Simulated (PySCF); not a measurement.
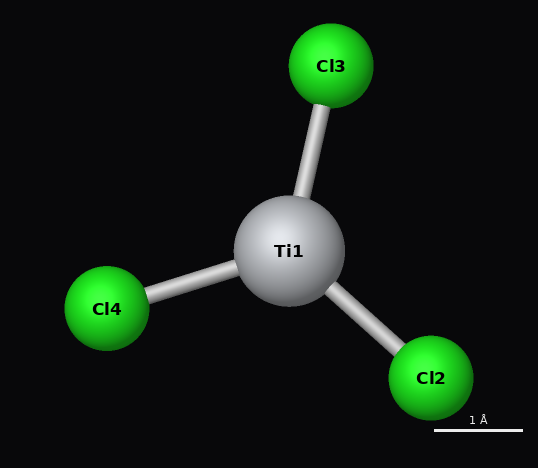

Orthographic view with a scale bar. The species is neutral and a spin doublet. The computed structure is the end point of a PBE0-D3(BJ)/def2-SVP optimisation. No frequency run is at hand to confirm it as a minimum. Other spin states may lie lower.

Reconstruct the coordinates (Å) as seen: x to the right, y up, z towards the viewer, origin at the mean of the atomic positions.

```xyz
4
TiCl3
Ti   0.00   0.00  -0.01
Cl   1.62  -1.45   0.22
Cl   0.47   2.11  -0.28
Cl  -2.09  -0.66   0.06
```

Run time: the PBE0-D3(BJ)/def2-SVP geometry optimisation behind this (4 atoms in its input) took 32 s of wall time on one thread (processor not recorded).
